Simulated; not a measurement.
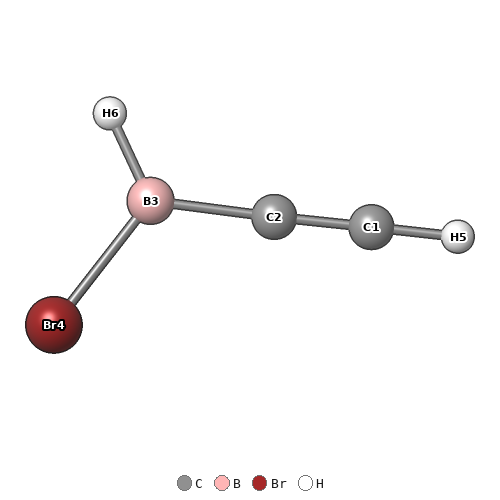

The system is C2H2BBr, SMILES C#CBBr; the picture shows the reference structure. The first coordinate is: bond length C2–B3; the second: bond length B3–Br4. Nothing is relaxed (all other coordinates rigid). Grid: 15 × 15 points. Points are written as (first, second). All energies are given in eV relative to the lowest grid point. Computed with RHF/def2-TZVP.

Its coordinates:

```json
{"atom": "C", "x (Å)": "0.0848", "y (Å)": "1.2693", "z (Å)": "-1.0112"}
{"atom": "C", "x (Å)": "0.0591", "y (Å)": "0.3540", "z (Å)": "-0.2538"}
{"atom": "B", "x (Å)": "0.0522", "y (Å)": "-0.7973", "z (Å)": "0.7331"}
{"atom": "Br", "x (Å)": "-1.1160", "y (Å)": "-2.2976", "z (Å)": "0.4668"}
{"atom": "H", "x (Å)": "0.1033", "y (Å)": "2.0800", "z (Å)": "-1.6878"}
{"atom": "H", "x (Å)": "0.7502", "y (Å)": "-0.8138", "z (Å)": "1.6821"}
```

Range: bond length C2–B3 from 1.304 to 2.123 Å; bond length B3–Br4 from 1.651 to 2.688 Å.

What will the energy surface look like?

The lowest grid point is at (1.538 Å, 1.947 Å). No other kind of well shows on this grid. The highest grid point, (2.123 Å, 2.688 Å), lies 5.10 eV above the lowest. Round the minimum the two coordinates are weakly coupled (coupling 0.08 in units of the two stiffnesses).

| bond length B3–Br4 ↓, bond length C2–B3 → | 1.304 | 1.363 | 1.421 | 1.480 | 1.538 | 1.597 | 1.655 | 1.714 | 1.772 | 1.831 | 1.889 | 1.948 | 2.006 | 2.065 | 2.123 |
| --- | --- | --- | --- | --- | --- | --- | --- | --- | --- | --- | --- | --- | --- | --- | --- |
| 2.688 | 2.91 | 2.46 | 2.23 | 2.15 | 2.20 | 2.34 | 2.54 | 2.80 | 3.09 | 3.40 | 3.73 | 4.07 | 4.42 | 4.76 | 5.10 |
| 2.614 | 2.67 | 2.22 | 1.98 | 1.90 | 1.95 | 2.08 | 2.28 | 2.53 | 2.82 | 3.13 | 3.46 | 3.79 | 4.13 | 4.48 | 4.81 |
| 2.540 | 2.43 | 1.98 | 1.73 | 1.65 | 1.68 | 1.81 | 2.01 | 2.26 | 2.54 | 2.85 | 3.17 | 3.51 | 3.84 | 4.19 | 4.52 |
| 2.466 | 2.19 | 1.73 | 1.48 | 1.39 | 1.42 | 1.55 | 1.74 | 1.98 | 2.26 | 2.57 | 2.88 | 3.22 | 3.55 | 3.89 | 4.22 |
| 2.392 | 1.95 | 1.48 | 1.23 | 1.13 | 1.16 | 1.28 | 1.46 | 1.71 | 1.98 | 2.28 | 2.60 | 2.93 | 3.26 | 3.59 | 3.92 |
| 2.318 | 1.72 | 1.24 | 0.98 | 0.88 | 0.90 | 1.01 | 1.20 | 1.43 | 1.70 | 2.00 | 2.31 | 2.64 | 2.97 | 3.30 | 3.62 |
| 2.244 | 1.50 | 1.01 | 0.75 | 0.64 | 0.65 | 0.76 | 0.94 | 1.17 | 1.43 | 1.73 | 2.04 | 2.36 | 2.68 | 3.01 | 3.34 |
| 2.170 | 1.30 | 0.81 | 0.53 | 0.42 | 0.43 | 0.53 | 0.70 | 0.93 | 1.19 | 1.48 | 1.78 | 2.10 | 2.42 | 2.74 | 3.06 |
| 2.096 | 1.13 | 0.63 | 0.35 | 0.23 | 0.23 | 0.33 | 0.49 | 0.71 | 0.97 | 1.25 | 1.55 | 1.87 | 2.18 | 2.50 | 2.82 |
| 2.022 | 1.01 | 0.50 | 0.22 | 0.09 | 0.08 | 0.17 | 0.33 | 0.55 | 0.79 | 1.07 | 1.37 | 1.68 | 1.99 | 2.30 | 2.61 |
| 1.947 | 0.96 | 0.45 | 0.15 | 0.01 | 0.00 | 0.08 | 0.23 | 0.44 | 0.68 | 0.96 | 1.24 | 1.55 | 1.85 | 2.16 | 2.47 |
| 1.873 | 1.01 | 0.48 | 0.18 | 0.03 | 0.01 | 0.09 | 0.23 | 0.43 | 0.67 | 0.93 | 1.21 | 1.51 | 1.81 | 2.12 | 2.42 |
| 1.799 | 1.19 | 0.66 | 0.34 | 0.19 | 0.16 | 0.22 | 0.36 | 0.55 | 0.78 | 1.04 | 1.31 | 1.60 | 1.89 | 2.19 | 2.49 |
| 1.725 | 1.56 | 1.01 | 0.69 | 0.52 | 0.48 | 0.54 | 0.67 | 0.85 | 1.07 | 1.32 | 1.59 | 1.87 | 2.15 | 2.44 | 2.73 |
| 1.651 | 2.17 | 1.61 | 1.28 | 1.10 | 1.05 | 1.10 | 1.22 | 1.39 | 1.60 | 1.84 | 2.10 | 2.37 | 2.65 | 2.93 | 3.21 |

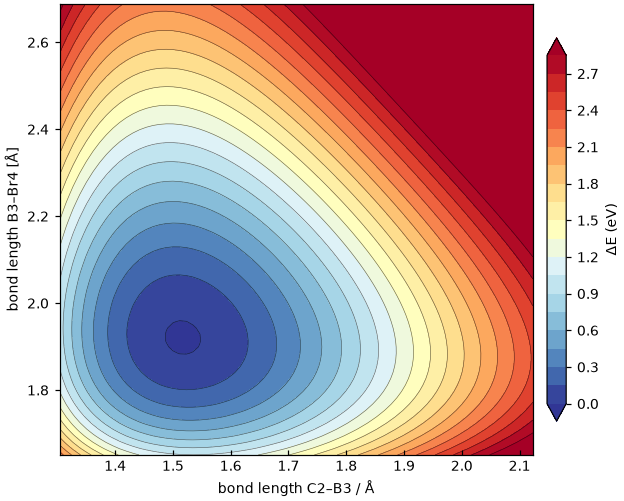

The picture shows filled contours, one colour for all values above the top of the scale. Between grid points the surface is interpolated.

The whole map (225 points run) took 27 min on 1 thread of Arm Neoverse N1, on a shared host.
